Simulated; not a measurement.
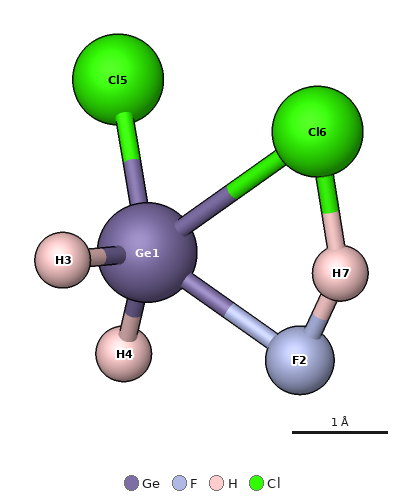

The structure as given in the input (ball-and-stick view, seen at a tilt; atoms are numbered from 1 in the order of the input). Sticks mark near contacts. Bond lengths as drawn: Cl–Ge 2.18 to 2.60 Å, Cl–H 1.55 Å, F–Ge 2.02 Å, F–H 1.16 Å and Ge–H 1.54 to 1.55 Å.

## Molecular dynamics, with input and output: GeH3Cl2F (part 1 of 3)

The run: molecular dynamics of GeH3Cl2F. Method and program: RKS PBE-D4/def2-SVP.

It belongs to a series of runs on one base structure; here: dynamics from the highest image of the converged band. Figures and captions count atoms from 1; the log counts them from 0 in places.

## The input
```yaml
crystal:
  periodic: [false, false, false]
  atoms:
    - { symbol: Ge, position_ang: [0.037417, -0.195402, -0.090534] }
    - { symbol: F, position_ang: [0.201587, 0.088157, 1.903906] }
    - { symbol: H, position_ang: [1.466985, 0.019136, -0.61919] }
    - { symbol: H, position_ang: [-0.877315, 1.052427, -0.037498] }
    - { symbol: Cl, position_ang: [-1.160949, -1.502497, -1.355292] }
    - { symbol: Cl, position_ang: [0.853355, -2.307227, 1.185318] }
    - { symbol: H, position_ang: [0.57302, -1.004793, 1.98119] }
basis:
  gaussian: { orbitals: def2-SVP }
hamiltonian:
  xc: pbe
  dispersion: d4
md:
  timestep: 0.5
  n_steps: 200
  ensemble: nve
  temperature: 100.0
  initial_velocities: maxwell_boltzmann
  seed: 3233
```

Command:
```bash
dft run input.yaml --threads 2 --pin off --max-ram 3072MiB --backend cpu --events-out ev --progress --plain --runs-dir out
```

## What the program printed
```
Engine: dft, aarch64-unknown-linux-gnu
Functional definition: PBE
  parameter kappa = 0.804
  parameter beta = 0.06672455060314922
  exchange = pbe_x(kappa = kappa, mu = beta*pi^2/3)
  correlation = pbe_c(beta = beta)
1063 factors; their error is unknown
mean field evaluation 1: about -84289.9689 eV, gradient 3.6e1 eV
mean field evaluation 2: about -84284.1671 eV, gradient 7.1e1 eV
mean field evaluation 4: about -84291.8777 eV, gradient 3.6e0 eV
mean field evaluation 8: about -84291.8421 eV, gradient 1.2e-1 eV
mean field -84291.84218328 eV, -3097.6680651727 hartree, gradient 8.0e-5 eV, S^2 0.000000; 0 other end points of the search recorded, 0 dependent functions left out
the calculation of the forces begins
reference -84291.84221299 eV, -3097.6680662647 hartree; 39, 39 occupied and 58, 58 virtual orbitals, 1063 factors
md step     0: t =     0.00 fs  T =   100.0 K  F+E_penalty+E_count = -84292.01094078 eV  E_kin = 0.064630 eV  conserved = -84291.94631078 eV  (25 SCF iters)
these checks for a lower state are left out or cut short: starts, cluster_reference, orbital_swaps, neighbouring_geometries, increment
1063 factors; their error is unknown
mean field evaluation 16: about -84291.9055 eV, gradient 5.0e-1 eV
mean field -84291.84104396 eV, -3097.6680233036 hartree, gradient 2.3e-5 eV, S^2 0.000000; 0 other end points of the search recorded, 0 dependent functions left out
the calculation of the forces begins
reference -84291.84107364 eV, -3097.6680243942 hartree; 39, 39 occupied and 58, 58 virtual orbitals, 1063 factors
md step     1: t =     0.50 fs  T =    98.3 K  F+E_penalty+E_count = -84292.00984920 eV  E_kin = 0.063543 eV  conserved = -84291.94630570 eV  (28 SCF iters)
[... from here on the SCF iterations and repeated set-up lines of each step are left out, up to the last step ...]
md step     2: t =     1.00 fs  T =    93.5 K  F+E_penalty+E_count = -84292.00672246 eV  E_kin = 0.060440 eV  conserved = -84291.94628265 eV  (28 SCF iters)
md step     3: t =     1.50 fs  T =    86.2 K  F+E_penalty+E_count = -84292.00193937 eV  E_kin = 0.055695 eV  conserved = -84291.94624433 eV  (28 SCF iters)
md step     4: t =     2.00 fs  T =    77.2 K  F+E_penalty+E_count = -84291.99611819 eV  E_kin = 0.049922 eV  conserved = -84291.94619623 eV  (28 SCF iters)
md step     5: t =     2.50 fs  T =    67.9 K  F+E_penalty+E_count = -84291.99002726 eV  E_kin = 0.043881 eV  conserved = -84291.94614660 eV  (28 SCF iters)
md step     6: t =     3.00 fs  T =    59.3 K  F+E_penalty+E_count = -84291.98445672 eV  E_kin = 0.038353 eV  conserved = -84291.94610407 eV  (29 SCF iters)
md step     7: t =     3.50 fs  T =    52.6 K  F+E_penalty+E_count = -84291.98007903 eV  E_kin = 0.034002 eV  conserved = -84291.94607671 eV  (28 SCF iters)
md step     8: t =     4.00 fs  T =    48.4 K  F+E_penalty+E_count = -84291.97732710 eV  E_kin = 0.031258 eV  conserved = -84291.94606933 eV  (23 SCF iters)
md step     9: t =     4.50 fs  T =    46.8 K  F+E_penalty+E_count = -84291.97632207 eV  E_kin = 0.030240 eV  conserved = -84291.94608167 eV  (22 SCF iters)
md step    10: t =     5.00 fs  T =    47.6 K  F+E_penalty+E_count = -84291.97687094 eV  E_kin = 0.030761 eV  conserved = -84291.94610985 eV  (21 SCF iters)
md step    11: t =     5.50 fs  T =    50.1 K  F+E_penalty+E_count = -84291.97852869 eV  E_kin = 0.032382 eV  conserved = -84291.94614677 eV  (28 SCF iters)
md step    12: t =     6.00 fs  T =    53.4 K  F+E_penalty+E_count = -84291.98070861 eV  E_kin = 0.034524 eV  conserved = -84291.94618414 eV  (28 SCF iters)
md step    13: t =     6.50 fs  T =    56.6 K  F+E_penalty+E_count = -84291.98280993 eV  E_kin = 0.036595 eV  conserved = -84291.94621477 eV  (28 SCF iters)
md step    14: t =     7.00 fs  T =    58.9 K  F+E_penalty+E_count = -84291.98433177 eV  E_kin = 0.038098 eV  conserved = -84291.94623404 eV  (28 SCF iters)
md step    15: t =     7.50 fs  T =    59.9 K  F+E_penalty+E_count = -84291.98495108 eV  E_kin = 0.038711 eV  conserved = -84291.94623975 eV  (27 SCF iters)
md step    16: t =     8.00 fs  T =    59.3 K  F+E_penalty+E_count = -84291.98455766 eV  E_kin = 0.038325 eV  conserved = -84291.94623261 eV  (28 SCF iters)
md step    17: t =     8.50 fs  T =    57.3 K  F+E_penalty+E_count = -84291.98324606 eV  E_kin = 0.037031 eV  conserved = -84291.94621496 eV  (28 SCF iters)
md step    18: t =     9.00 fs  T =    54.3 K  F+E_penalty+E_count = -84291.98127823 eV  E_kin = 0.035087 eV  conserved = -84291.94619156 eV  (27 SCF iters)
md step    19: t =     9.50 fs  T =    50.8 K  F+E_penalty+E_count = -84291.97902184 eV  E_kin = 0.032857 eV  conserved = -84291.94616507 eV  (28 SCF iters)
md step    20: t =    10.00 fs  T =    47.6 K  F+E_penalty+E_count = -84291.97689016 eV  E_kin = 0.030750 eV  conserved = -84291.94613998 eV  (28 SCF iters)
md step    21: t =    10.50 fs  T =    45.1 K  F+E_penalty+E_count = -84291.97527693 eV  E_kin = 0.029157 eV  conserved = -84291.94611966 eV  (27 SCF iters)
md step    22: t =    11.00 fs  T =    43.9 K  F+E_penalty+E_count = -84291.97450350 eV  E_kin = 0.028397 eV  conserved = -84291.94610677 eV  (28 SCF iters)
md step    23: t =    11.50 fs  T =    44.4 K  F+E_penalty+E_count = -84291.97477693 eV  E_kin = 0.028674 eV  conserved = -84291.94610244 eV  (28 SCF iters)
md step    24: t =    12.00 fs  T =    46.5 K  F+E_penalty+E_count = -84291.97616502 eV  E_kin = 0.030057 eV  conserved = -84291.94610755 eV  (28 SCF iters)
md step    25: t =    12.50 fs  T =    50.2 K  F+E_penalty+E_count = -84291.97858504 eV  E_kin = 0.032463 eV  conserved = -84291.94612180 eV  (28 SCF iters)
md step    26: t =    13.00 fs  T =    55.2 K  F+E_penalty+E_count = -84291.98181008 eV  E_kin = 0.035666 eV  conserved = -84291.94614367 eV  (28 SCF iters)
md step    27: t =    13.50 fs  T =    60.8 K  F+E_penalty+E_count = -84291.98549255 eV  E_kin = 0.039322 eV  conserved = -84291.94617079 eV  (28 SCF iters)
md step    28: t =    14.00 fs  T =    66.5 K  F+E_penalty+E_count = -84291.98920366 eV  E_kin = 0.043004 eV  conserved = -84291.94619984 eV  (28 SCF iters)
md step    29: t =    14.50 fs  T =    71.6 K  F+E_penalty+E_count = -84291.99248746 eV  E_kin = 0.046261 eV  conserved = -84291.94622678 eV  (28 SCF iters)
md step    30: t =    15.00 fs  T =    75.3 K  F+E_penalty+E_count = -84291.99492606 eV  E_kin = 0.048679 eV  conserved = -84291.94624735 eV  (28 SCF iters)
md step    31: t =    15.50 fs  T =    77.3 K  F+E_penalty+E_count = -84291.99620856 eV  E_kin = 0.049951 eV  conserved = -84291.94625718 eV  (28 SCF iters)
md step    32: t =    16.00 fs  T =    77.3 K  F+E_penalty+E_count = -84291.99619617 eV  E_kin = 0.049943 eV  conserved = -84291.94625330 eV  (28 SCF iters)
md step    33: t =    16.50 fs  T =    75.4 K  F+E_penalty+E_count = -84291.99496864 eV  E_kin = 0.048734 eV  conserved = -84291.94623446 eV  (27 SCF iters)
md step    34: t =    17.00 fs  T =    72.2 K  F+E_penalty+E_count = -84291.99284035 eV  E_kin = 0.046638 eV  conserved = -84291.94620231 eV  (28 SCF iters)
md step    35: t =    17.50 fs  T =    68.3 K  F+E_penalty+E_count = -84291.99033356 eV  E_kin = 0.044172 eV  conserved = -84291.94616161 eV  (28 SCF iters)
md step    36: t =    18.00 fs  T =    65.0 K  F+E_penalty+E_count = -84291.98810396 eV  E_kin = 0.041985 eV  conserved = -84291.94611901 eV  (28 SCF iters)
md step    37: t =    18.50 fs  T =    63.0 K  F+E_penalty+E_count = -84291.98682870 eV  E_kin = 0.040745 eV  conserved = -84291.94608335 eV  (28 SCF iters)
md step    38: t =    19.00 fs  T =    63.5 K  F+E_penalty+E_count = -84291.98707210 eV  E_kin = 0.041010 eV  conserved = -84291.94606249 eV  (28 SCF iters)
md step    39: t =    19.50 fs  T =    66.7 K  F+E_penalty+E_count = -84291.98916334 eV  E_kin = 0.043102 eV  conserved = -84291.94606167 eV  (28 SCF iters)
md step    40: t =    20.00 fs  T =    72.8 K  F+E_penalty+E_count = -84291.99311618 eV  E_kin = 0.047034 eV  conserved = -84291.94608203 eV  (28 SCF iters)
md step    41: t =    20.50 fs  T =    81.2 K  F+E_penalty+E_count = -84291.99861317 eV  E_kin = 0.052493 eV  conserved = -84291.94611989 eV  (28 SCF iters)
md step    42: t =    21.00 fs  T =    91.1 K  F+E_penalty+E_count = -84292.00506070 eV  E_kin = 0.058893 eV  conserved = -84291.94616816 eV  (27 SCF iters)
md step    43: t =    21.50 fs  T =   101.3 K  F+E_penalty+E_count = -84292.01169879 eV  E_kin = 0.065481 eV  conserved = -84291.94621813 eV  (28 SCF iters)
md step    44: t =    22.00 fs  T =   110.6 K  F+E_penalty+E_count = -84292.01773760 eV  E_kin = 0.071476 eV  conserved = -84291.94626125 eV  (28 SCF iters)
md step    45: t =    22.50 fs  T =   117.9 K  F+E_penalty+E_count = -84292.02248996 eV  E_kin = 0.076198 eV  conserved = -84291.94629168 eV  (28 SCF iters)
md step    46: t =    23.00 fs  T =   122.5 K  F+E_penalty+E_count = -84292.02547070 eV  E_kin = 0.079165 eV  conserved = -84291.94630584 eV  (27 SCF iters)
md step    47: t =    23.50 fs  T =   124.0 K  F+E_penalty+E_count = -84292.02645364 eV  E_kin = 0.080151 eV  conserved = -84291.94630303 eV  (28 SCF iters)
md step    48: t =    24.00 fs  T =   122.5 K  F+E_penalty+E_count = -84292.02548278 eV  E_kin = 0.079198 eV  conserved = -84291.94628505 eV  (28 SCF iters)
md step    49: t =    24.50 fs  T =   118.5 K  F+E_penalty+E_count = -84292.02284643 eV  E_kin = 0.076591 eV  conserved = -84291.94625577 eV  (28 SCF iters)
md step    50: t =    25.00 fs  T =   112.6 K  F+E_penalty+E_count = -84292.01902339 eV  E_kin = 0.072805 eV  conserved = -84291.94621832 eV  (27 SCF iters)
md step    51: t =    25.50 fs  T =   105.9 K  F+E_penalty+E_count = -84292.01462043 eV  E_kin = 0.068443 eV  conserved = -84291.94617747 eV  (27 SCF iters)
md step    52: t =    26.00 fs  T =    99.3 K  F+E_penalty+E_count = -84292.01029993 eV  E_kin = 0.064162 eV  conserved = -84291.94613752 eV  (28 SCF iters)
md step    53: t =    26.50 fs  T =    93.8 K  F+E_penalty+E_count = -84292.00671028 eV  E_kin = 0.060608 eV  conserved = -84291.94610221 eV  (28 SCF iters)
md step    54: t =    27.00 fs  T =    90.3 K  F+E_penalty+E_count = -84292.00442147 eV  E_kin = 0.058346 eV  conserved = -84291.94607578 eV  (28 SCF iters)
md step    55: t =    27.50 fs  T =    89.4 K  F+E_penalty+E_count = -84292.00386429 eV  E_kin = 0.057804 eV  conserved = -84291.94606070 eV  (28 SCF iters)
md step    56: t =    28.00 fs  T =    91.6 K  F+E_penalty+E_count = -84292.00528357 eV  E_kin = 0.059224 eV  conserved = -84291.94605928 eV  (28 SCF iters)
md step    57: t =    28.50 fs  T =    96.9 K  F+E_penalty+E_count = -84292.00870392 eV  E_kin = 0.062631 eV  conserved = -84291.94607244 eV  (28 SCF iters)
md step    58: t =    29.00 fs  T =   104.9 K  F+E_penalty+E_count = -84292.01391752 eV  E_kin = 0.067818 eV  conserved = -84291.94609928 eV  (28 SCF iters)
md step    59: t =    29.50 fs  T =   115.1 K  F+E_penalty+E_count = -84292.02049999 eV  E_kin = 0.074363 eV  conserved = -84291.94613710 eV  (26 SCF iters)
md step    60: t =    30.00 fs  T =   126.4 K  F+E_penalty+E_count = -84292.02785705 eV  E_kin = 0.081676 eV  conserved = -84291.94618093 eV  (27 SCF iters)
md step    61: t =    30.50 fs  T =   137.8 K  F+E_penalty+E_count = -84292.03530308 eV  E_kin = 0.089079 eV  conserved = -84291.94622436 eV  (28 SCF iters)
md step    62: t =    31.00 fs  T =   148.4 K  F+E_penalty+E_count = -84292.04216292 eV  E_kin = 0.095902 eV  conserved = -84291.94626043 eV  (27 SCF iters)
md step    63: t =    31.50 fs  T =   157.2 K  F+E_penalty+E_count = -84292.04788245 eV  E_kin = 0.101600 eV  conserved = -84291.94628254 eV  (27 SCF iters)
md step    64: t =    32.00 fs  T =   163.8 K  F+E_penalty+E_count = -84292.05212936 eV  E_kin = 0.105843 eV  conserved = -84291.94628634 eV  (28 SCF iters)
md step    65: t =    32.50 fs  T =   168.0 K  F+E_penalty+E_count = -84292.05486036 eV  E_kin = 0.108590 eV  conserved = -84291.94627053 eV  (28 SCF iters)
md step    66: t =    33.00 fs  T =   170.4 K  F+E_penalty+E_count = -84292.05633796 eV  E_kin = 0.110100 eV  conserved = -84291.94623807 eV  (28 SCF iters)
md step    67: t =    33.50 fs  T =   171.6 K  F+E_penalty+E_count = -84292.05708454 eV  E_kin = 0.110889 eV  conserved = -84291.94619523 eV  (28 SCF iters)
md step    68: t =    34.00 fs  T =   172.7 K  F+E_penalty+E_count = -84292.05778113 eV  E_kin = 0.111630 eV  conserved = -84291.94615111 eV  (28 SCF iters)
md step    69: t =    34.50 fs  T =   174.9 K  F+E_penalty+E_count = -84292.05912745 eV  E_kin = 0.113013 eV  conserved = -84291.94611454 eV  (28 SCF iters)
md step    70: t =    35.00 fs  T =   178.9 K  F+E_penalty+E_count = -84292.06170019 eV  E_kin = 0.115607 eV  conserved = -84291.94609299 eV  (28 SCF iters)
md step    71: t =    35.50 fs  T =   185.3 K  F+E_penalty+E_count = -84292.06584076 eV  E_kin = 0.119751 eV  conserved = -84291.94608964 eV  (27 SCF iters)
md step    72: t =    36.00 fs  T =   194.2 K  F+E_penalty+E_count = -84292.07160448 eV  E_kin = 0.125501 eV  conserved = -84291.94610346 eV  (27 SCF iters)
md step    73: t =    36.50 fs  T =   205.2 K  F+E_penalty+E_count = -84292.07877725 eV  E_kin = 0.132648 eV  conserved = -84291.94612911 eV  (28 SCF iters)
md step    74: t =    37.00 fs  T =   217.8 K  F+E_penalty+E_count = -84292.08695199 eV  E_kin = 0.140792 eV  conserved = -84291.94616004 eV  (28 SCF iters)
md step    75: t =    37.50 fs  T =   231.2 K  F+E_penalty+E_count = -84292.09563259 eV  E_kin = 0.149443 eV  conserved = -84291.94618939 eV  (27 SCF iters)
md step    76: t =    38.00 fs  T =   244.7 K  F+E_penalty+E_count = -84292.10433824 eV  E_kin = 0.158125 eV  conserved = -84291.94621303 eV  (28 SCF iters)
md step    77: t =    38.50 fs  T =   257.5 K  F+E_penalty+E_count = -84292.11267647 eV  E_kin = 0.166448 eV  conserved = -84291.94622886 eV  (28 SCF iters)
md step    78: t =    39.00 fs  T =   269.4 K  F+E_penalty+E_count = -84292.12037766 eV  E_kin = 0.174140 eV  conserved = -84291.94623764 eV  (28 SCF iters)
md step    79: t =    39.50 fs  T =   280.1 K  F+E_penalty+E_count = -84292.12728890 eV  E_kin = 0.181047 eV  conserved = -84291.94624194 eV  (27 SCF iters)
md step    80: t =    40.00 fs  T =   289.5 K  F+E_penalty+E_count = -84292.13334168 eV  E_kin = 0.187097 eV  conserved = -84291.94624422 eV  (27 SCF iters)
md step    81: t =    40.50 fs  T =   297.5 K  F+E_penalty+E_count = -84292.13851427 eV  E_kin = 0.192268 eV  conserved = -84291.94624614 eV  (26 SCF iters)
md step    82: t =    41.00 fs  T =   304.1 K  F+E_penalty+E_count = -84292.14280667 eV  E_kin = 0.196559 eV  conserved = -84291.94624766 eV  (25 SCF iters)
md step    83: t =    41.50 fs  T =   309.4 K  F+E_penalty+E_count = -84292.14624346 eV  E_kin = 0.199997 eV  conserved = -84291.94624642 eV  (25 SCF iters)
md step    84: t =    42.00 fs  T =   313.6 K  F+E_penalty+E_count = -84292.14890965 eV  E_kin = 0.202671 eV  conserved = -84291.94623864 eV  (24 SCF iters)
md step    85: t =    42.50 fs  T =   316.9 K  F+E_penalty+E_count = -84292.15100767 eV  E_kin = 0.204788 eV  conserved = -84291.94621965 eV  (24 SCF iters)
md step    86: t =    43.00 fs  T =   319.9 K  F+E_penalty+E_count = -84292.15291291 eV  E_kin = 0.206725 eV  conserved = -84291.94618791 eV  (25 SCF iters)
md step    87: t =    43.50 fs  T =   323.4 K  F+E_penalty+E_count = -84292.15518572 eV  E_kin = 0.209038 eV  conserved = -84291.94614742 eV  (26 SCF iters)
md step    88: t =    44.00 fs  T =   328.6 K  F+E_penalty+E_count = -84292.15850437 eV  E_kin = 0.212396 eV  conserved = -84291.94610803 eV  (26 SCF iters)
md step    89: t =    44.50 fs  T =   336.4 K  F+E_penalty+E_count = -84292.16350868 eV  E_kin = 0.217425 eV  conserved = -84291.94608375 eV  (25 SCF iters)
md step    90: t =    45.00 fs  T =   347.4 K  F+E_penalty+E_count = -84292.17058520 eV  E_kin = 0.224497 eV  conserved = -84291.94608801 eV  (26 SCF iters)
md step    91: t =    45.50 fs  T =   361.4 K  F+E_penalty+E_count = -84292.17966914 eV  E_kin = 0.233543 eV  conserved = -84291.94612658 eV  (26 SCF iters)
md step    92: t =    46.00 fs  T =   377.5 K  F+E_penalty+E_count = -84292.19015849 eV  E_kin = 0.243964 eV  conserved = -84291.94619403 eV  (25 SCF iters)
md step    93: t =    46.50 fs  T =   394.1 K  F+E_penalty+E_count = -84292.20100049 eV  E_kin = 0.254726 eV  conserved = -84291.94627488 eV  (25 SCF iters)
md step    94: t =    47.00 fs  T =   409.4 K  F+E_penalty+E_count = -84292.21093946 eV  E_kin = 0.264592 eV  conserved = -84291.94634700 eV  (26 SCF iters)
md step    95: t =    47.50 fs  T =   421.6 K  F+E_penalty+E_count = -84292.21885319 eV  E_kin = 0.272463 eV  conserved = -84291.94639052 eV  (26 SCF iters)
```

Cost: the PBE-D4/def2-SVP dynamics run behind this (7 atoms in its input) took 5.2 min of wall time on 2 threads of Arm Neoverse V1, with a peak memory of 0.17 GiB. The host was shared, so the time is rough. The program was a development build.
